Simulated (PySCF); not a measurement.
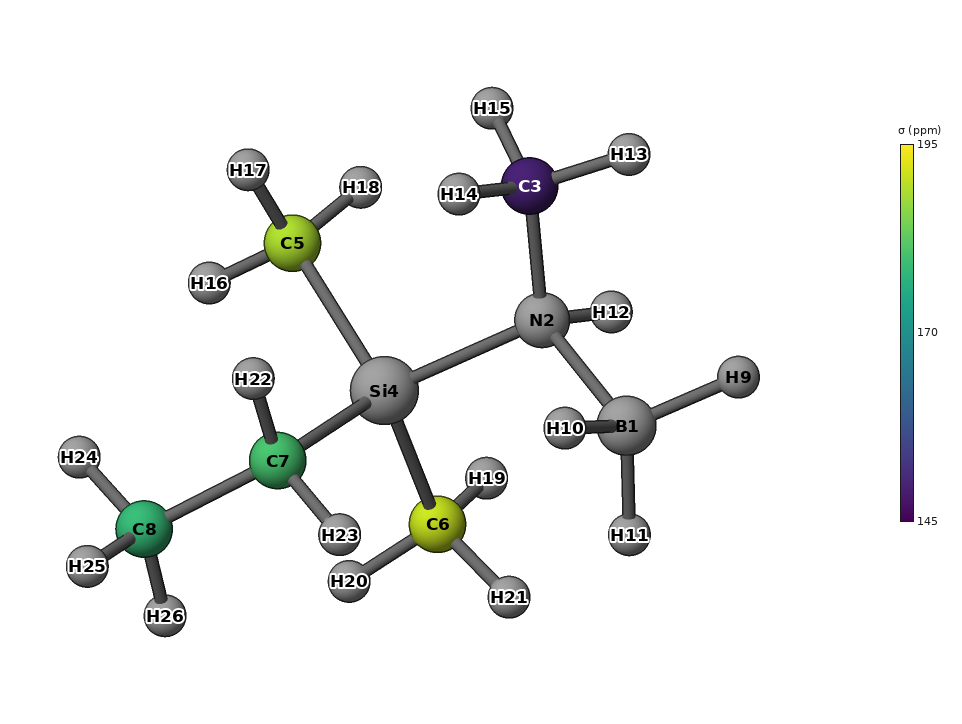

Atoms are coloured by their isotropic NMR shieldings (C only, the others grey). The geometry was computed by an optimisation with GFN2-xTB. No frequency run is at hand to confirm it as a minimum. Level of theory: GIAO PBE0/pcSseg-1 NMR shielding, non-relativistic, gas phase (PySCF 2.14.0).

List the isotropic NMR shieldings of the C atoms.

| atom | σ (ppm) |
| --- | --- |
| C3 | 149.7 |
| C5 | 188.8 |
| C6 | 190.6 |
| C7 | 180.5 |
| C8 | 178.8 |

The geometry is semi-empirical. Around B, Si such bond lengths and angles can be off by a tenth of an ångström or more and by several degrees, and values that hang on the shape move with them.

The PBE0/pcSseg-1 NMR shielding run behind this (26 atoms in its input) needed 50 s of wall time on one thread of Arm Neoverse V2, with a peak memory of 1.1 GiB. The host was shared with other jobs, which can slow a run.
